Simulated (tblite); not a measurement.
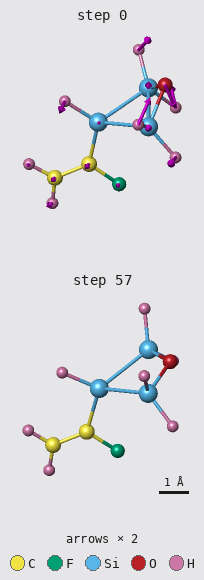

The structure of C2H7FOSi3 before (top) and after (bottom) a relaxation, at one scale. The purple arrows give the displacements, 2 times their true length.

The picture is a ball-and-stick view, seen from a free direction.

All numbers below come from tblite, GFN2-xTB geometry optimisation, gas phase. 

What changed between the two?

The largest moves after the best rigid fit, 0.53 Å, are those of H atoms. By element the largest moves are H 0.53 Å, O 0.53 Å, Si 0.16 Å, C 0.14 Å, F 0.09 Å. Some distances before and after: Si–Si 2.501 → 2.819 Å, Si–Si 2.262 → 2.353 Å, C–Si 1.806 → 1.894 Å, H–Si 1.490 → 1.461 Å. Among the angles between lasting bonds that change: Si–O–Si 96.5° → 116.0°, C–Si–H 116.5° → 103.4°, Si–Si–Si 66.9° → 73.6°. Among other motions, torsion angles change about O–Si by about 25°, O–Si by about 25°, Si–Si by about 20°. The energy falls by 0.830 eV in 57 geometry steps.

Cost: the GFN2-xTB geometry optimisation behind this (14 atoms in its input) took 0.47 s (wall time) on one thread of Arm Neoverse V1, with a peak memory of 0.17 GiB. The host was shared with other jobs, which can slow a run.
